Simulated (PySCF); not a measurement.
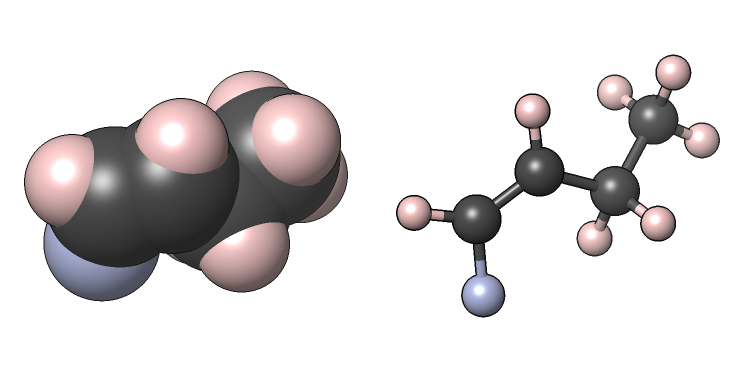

Both panels show the same species. Colours: carbon dark grey, fluorine light blue, hydrogen pink.

Geometry: a frame of a GFN2-xTB molecular-dynamics simulation, not a minimum.

Question: What is the molecular formula?

Answer: C₄H₇F, 12 atoms: 4 carbon, 7 hydrogen and 1 fluorine.

Question: Describe its rings.

Answer: It has no ring.

Question: Name functional groups in it.

Answer: Among them: alkene, C–F bond.

Run time: the PBE0/pcSseg-1 NMR shielding run behind this (12 atoms in its input) took 19 s of wall time on one thread (processor not recorded).
